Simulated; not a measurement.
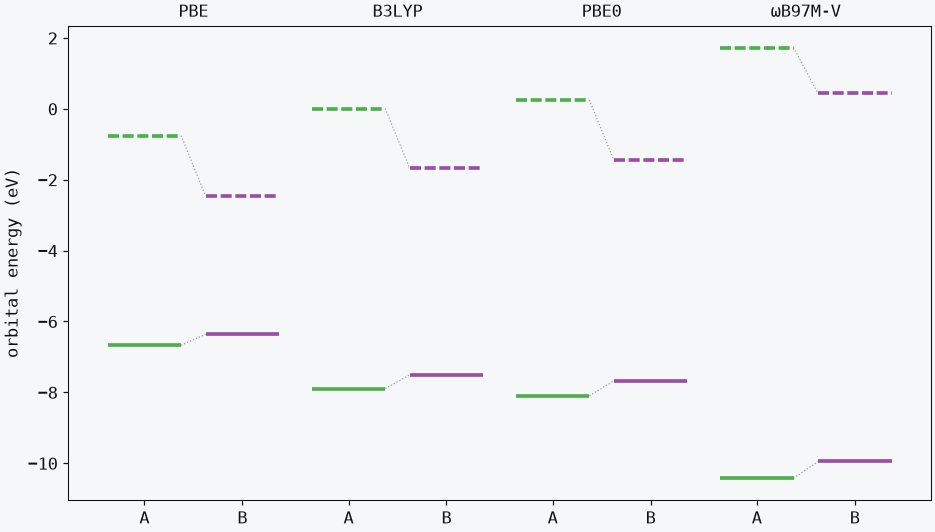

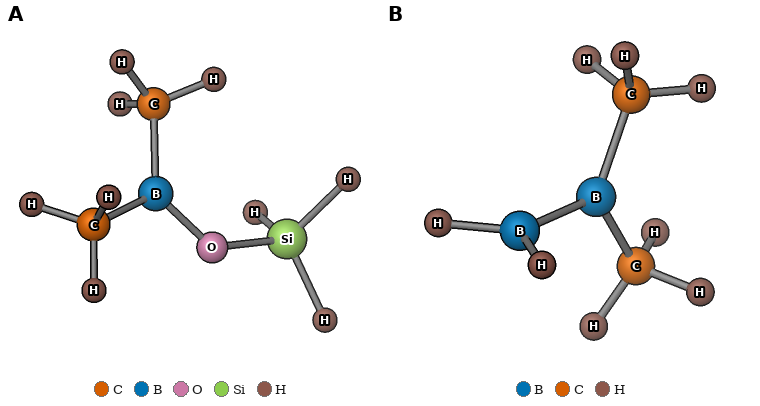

One change: A, C₂H₉BOSi (SMILES CB(C)O[SiH3]), becomes B, C₂H₈B₂ (SMILES BB(C)C). SiH₃O (bound through O) on B is replaced by BH₂. HOMO (solid) and LUMO (dashed) computed in def2-TZVPP at PBE0-D4/def2-TZVP geometries, both minima by their frequencies, gas phase. Empty levels above zero depend strongly on the basis.

### What does the change do to HOMO and LUMO?

PBE: the HOMO rises by 0.31 eV, the LUMO falls by 1.70 eV, and the separation goes from 5.91 to 3.90 eV. B3LYP: the HOMO rises by 0.38 eV, the LUMO falls by 1.69 eV, and the separation goes from 7.90 to 5.83 eV. PBE0: the HOMO rises by 0.42 eV, the LUMO falls by 1.70 eV, and the separation goes from 8.35 to 6.22 eV. ωB97M-V: the HOMO rises by 0.48 eV, the LUMO falls by 1.29 eV, and the separation goes from 12.15 to 10.38 eV.

### Do the functionals agree on the effect?

They agree on the direction for both levels; the HOMO shift lies between 0.31 and 0.48 eV and the LUMO shift between −1.70 and −1.29 eV, while the separations themselves differ by up to 6.5 eV between functionals.

Caveats: one conformer of each flexible molecule.
